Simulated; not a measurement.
## Run report: Sb$_{2}$As, single-point calculation

The run: single-point calculation of Sb$_{2}$As (Fm-3m, 3 atoms in the cell). Method and program: DFT, PBE, plane waves, PAW, no spin polarisation.

The structure was made by swapping elements on the sites of another compound; it need not be a known phase. Figures and captions count atoms from 1; the log counts them from 0 in places.

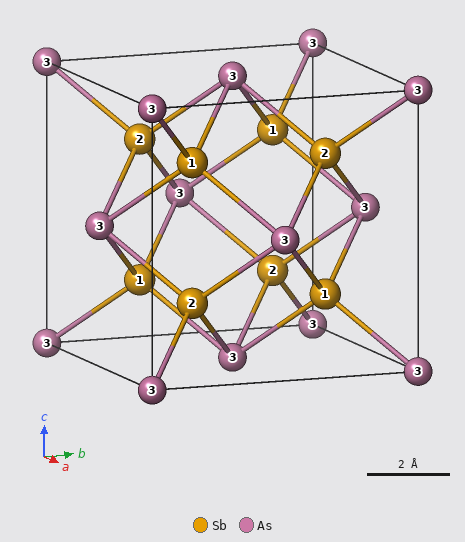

Fig. 1: The structure as given in the input (ball-and-stick view of the cell 4 times as large as that of the calculation, set on its symmetry axes, seen slightly off an axis; atoms are numbered from 1 in the order of the input). Near neighbours in the crystal (not all of them lie inside the picture): Sb has 4 As at 3.02 Å; As has 8 Sb at 3.02 Å.

Input file:
```yaml
crystal:
  lattice:
    - [0.0, 3.4905858526, 3.4905858526]
    - [3.4905858526, 0.0, 3.4905858526]
    - [3.4905858526, 3.4905858526, 0.0]
  atoms:
    - { symbol: Sb, position: [0.25, 0.25, 0.25] }
    - { symbol: Sb, position: [0.75, 0.75, 0.75] }
    - { symbol: As, position: [0.0, 0.0, 0.0] }
basis:
  ecutwfc: "350 eV"
kpoints:
  mp_grid: { grid: [12, 12, 12] }
hamiltonian:
  xc: pbe
scf:
  occupations: { method: gaussian, width: 0.1 }
output:
  forces: true
  eigenvalues: true
  stress: true
```

Run on 1 thread of Intel Xeon (Granite Rapids), 192 GiB of memory available, shared host.

Launch command:
```bash
dft run input.yaml --threads 1 --pin off --max-ram 2560MiB --backend cpu --events-out ev --progress --plain --runs-dir out
```

What the program printed:
```
Warning: basis.ecutwfc = 350 eV is below the records' recommended 420 eV, and the density's cutoff is lower with it unless basis.ecutrho_ratio is high enough to keep the records' density cutoff: compare with a run at a higher cutoff
Engine: dft, x86_64-unknown-linux-gnu
Pseudopotentials: kind: paw
Pseudopotential: Sb, paw, valence charge 15, recommended cutoff 420 eV (normal), Sb.paw
Pseudopotential: As, paw, valence charge 15, recommended cutoff 420 eV (normal), As.paw
Functional definition: PBE
  parameter kappa = 0.804
  parameter beta = 0.06672455060314922
  exchange = pbe_x(kappa = kappa, mu = beta*pi^2/3)
  correlation = pbe_c(beta = beta)
Crystal: 3 atoms, lattice volume = 85.060 Å³
Basis set: ecut = 350 eV, 1243 PW (Γ), exchange–correlation on 64×64×64 points (8 copies of the dense FFT grid, shifted against one another)
Bands: 27, of which v1, the nominal top of the filled ones, is band 23 counted from 1 (22 counted from 0)
Symmetry: 48 space group operations
Space group: Fm-3m (ITA 225), of the structure as read, at distance tolerance 4.4e-5 Å
k-points: 72 of 1728
Non-local potential: Sb, projectors of the file, l = 0: 2, l = 1: 2, l = 2: 2, l = 3: 2
Non-local potential: As, projectors of the file, l = 0: 2, l = 1: 2, l = 2: 3, l = 3: 1
PAW form: soft (Blöchl's): semilocal exchange-correlation on the pseudo side does not see the compensation charge
PAW one-centre angular grid: Sb, 590 points (default); XC on 64 Gauss nodes
PAW one-centre angular grid: As, 590 points (default); XC on 64 Gauss nodes
Initial density: superposition of atomic densities (neutral atoms: chi_scale 0, normalization atom), corrected by the library's trained network
Initial wavefunctions: pseudopotential atomic-orbital guess
Functional: x = pbe(κ = 0.804, μ = 0.2195149727645171), c = pbe(β = 0.06672455060314922)
SCF iter   1: F=—  HF=-17824.047578 eV  |F-HF|=—  |Δ(HF+E_count)|=         —  Δρ=2.48e-3  dr2=1.27e-2  ethr=1.77e-3  ⟨swp⟩=6.1  Hψ=8274  notcnv=0
preconditioner: auto → LDOS  [metal: Δε(μ)=0.034 eV  Ē_g=7.588 eV  σ=0.100 eV  W_gap=0.19  n_scr=14 (ndim 8)  ℏωp=15.6 eV  f_vac=0.040  D(μ)=1.62/eV (n_scr^D=14)  β→1.0]
SCF iter   2: F=—  HF=-17824.044293 eV  |F-HF|=—  |Δ(HF+E_count)|=   3.29e-3  Δρ=9.52e-4  dr2=6.10e-4  ethr=2.83e-5  ⟨swp⟩=2.0  Hψ=3684  notcnv=0  defer=1
SCF iter   3: F=—  HF=-17824.044066 eV  |F-HF|=—  |Δ(HF+E_count)|=   2.27e-4  Δρ=2.69e-4  dr2=6.72e-5  ethr=1.36e-6  ⟨swp⟩=2.0  Hψ=3187  notcnv=0  defer=1
SCF iter   4: F=—  HF=-17824.044024 eV  |F-HF|=—  |Δ(HF+E_count)|=   4.12e-5  Δρ=4.65e-5  dr2=2.28e-6  ethr=1.49e-7  ⟨swp⟩=2.0  Hψ=3370  notcnv=0  defer=1
SCF iter   5: F=—  HF=-17824.044024 eV  |F-HF|=—  |Δ(HF+E_count)|=   3.02e-7  Δρ=1.11e-5  dr2=1.96e-7  ethr=5.07e-9  ⟨swp⟩=2.0  Hψ=3552  notcnv=0  defer=1
SCF iter   6: F=-17824.044024 eV  HF=-17824.044024 eV  |F-HF|=1.76e-9  |Δ(HF+E_count)|=   1.47e-7  Δρ=3.14e-6  dr2=5.57e-9  ethr=2.22e-10  ⟨swp⟩=7.1  Hψ=9079  notcnv=0
SCF 1 converged in 6 iterations: F = -17824.044024 eV  dr2 = 5.57e-9
  greatest PAW one-centre occupation: 0.999 electrons in one spin orbital (limit 2), on the As atom at site 2 (counted from 0), in its partial waves of l = 2
```

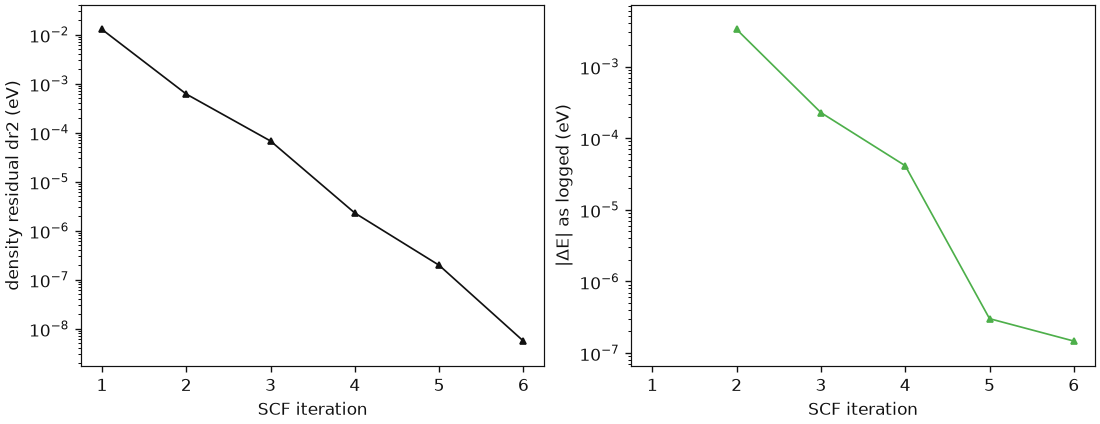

Fig. 2: Convergence of the self-consistent field: density residual dr2 and size of the energy change against the SCF iteration. The residual falls at every step.

```
SCF converged after 6 iterations
Free energy (F): -17824.044024 eV
Harris-Foulkes:  -17824.044024 eV  (|F-HF|=1.76e-9)
Internal energy: -17824.035879 eV  (E = F + TS)
E sigma→0 (E₀):  -17824.039951 eV
Entropy (-TS):   -0.008145 eV (-2.715 meV/atom)
Fermi energy:    9.540763 eV
--- Per-component energies (eV) ---
  E_band       = -596.710493
  E_kinetic    = 513.887133
  E_local      = -5079.112817  (includes V_loc(G=0)·N_el)
  E_nonlocal   = 51.557901
  E_hartree    = 2469.411861
  E_xc         = -355.435673
  E_vxc        = -270.644465  (∫ρ·V_xc dr)
  E_paw        = -10982.547582  (= ΣΔE_a)
  E_vpaw       = -751.217840  (= ΣTr[D̂ρ^β])
  E_aug_tail   = 0.000058  (compensation charges beyond the density's cutoff)
  E_ewald      = -4441.796761
  E_smearing   = -0.008145  (= −TS)
  E_closure    = -0.000000  (closes the sum)
  Σ components = -17824.044024   (vs F -17824.044024, Δ=0.00e0)
--- Forces (eV/Å), atoms counted from 1 ---
  atom   1  Sb     0.00000000    -0.00000000     0.00000000
  atom   2  Sb     0.00000000     0.00000000    -0.00000000
  atom   3  As    -0.00000000     0.00000000     0.00000000
  max |Σ_I F_I| component: 1.39e-17 eV/Å
--- Stress (GPa, compression-positive) ---
       -0.005827       0.000000       0.000000
        0.000000      -0.005827       0.000000
       -0.000000       0.000000      -0.005827
  P = ⅓ Tr σ = -0.0058 GPa (-0.058 kbar)
--- Band table (eV; the first three rows and the last of 72) ---
  k-point 0: bands = ["-26.5799", "-26.5799", "-26.5799", "-26.5779", "-26.5779", "-19.6566", "-19.6566", "-19.6370", "-19.6370", "-19.6370", "-19.6095", "-19.6095", "-19.6095", "-19.5825", "-19.5825", "-3.6348", "2.5429", "2.7568", "7.0064", "7.0064", "7.0064", "7.2856", "7.2856", "7.2856", "11.8064", "11.8064", "11.8064"]
  k-point 1: bands = ["-26.5800", "-26.5799", "-26.5799", "-26.5779", "-26.5779", "-19.6554", "-19.6554", "-19.6366", "-19.6365", "-19.6365", "-19.6100", "-19.6099", "-19.6099", "-19.5838", "-19.5838", "-3.5814", "2.4069", "2.6283", "6.6049", "6.7456", "6.7456", "7.5670", "7.5670", "8.0804", "11.6617", "11.6617", "11.7036"]
  k-point 2: bands = ["-26.5800", "-26.5799", "-26.5799", "-26.5779", "-26.5779", "-19.6517", "-19.6517", "-19.6352", "-19.6351", "-19.6351", "-19.6114", "-19.6112", "-19.6112", "-19.5876", "-19.5876", "-3.4235", "1.9647", "2.3590", "6.4359", "6.4359", "6.5759", "7.9083", "7.9083", "9.1386", "11.4542", "11.4542", "11.5582"]
  k-point 71: bands = ["-26.5799", "-26.5799", "-26.5799", "-26.5779", "-26.5778", "-19.6401", "-19.6401", "-19.6324", "-19.6301", "-19.6221", "-19.6221", "-19.6152", "-19.6147", "-19.5994", "-19.5994", "-1.6678", "0.0843", "0.0843", "4.1991", "7.1079", "7.1079", "8.0854", "10.4330", "12.1236", "12.4157", "12.4157", "12.6188"]
```

Results in brief:

```json
{"quantity": "outcome", "value": "converged"}
{"quantity": "space group (tolerance 0.01 Å)", "value": "Fm-3m (225)"}
{"quantity": "electrons treated", "value": "45"}
{"quantity": "free energy", "value": "−17824.0440 eV"}
{"quantity": "Fermi energy", "value": "9.541 eV"}
{"quantity": "gap on the k-point mesh", "value": "none (metallic)"}
{"quantity": "pressure", "value": "−0.01 GPa"}
{"quantity": "largest force (length of the vector)", "value": "under 0.001 eV/Å"}
{"quantity": "wall time", "value": "3.1 s"}
{"quantity": "peak memory", "value": "0.44 GiB"}
```

Notes:

Settings chosen away from the usual ones: basis.ecutwfc set to 350 eV (from 420). These settings are looser than, or depart from, a standard set-up, so the numbers are not reference values for this system. Warnings of the run: the cutoff is below the recommended one.
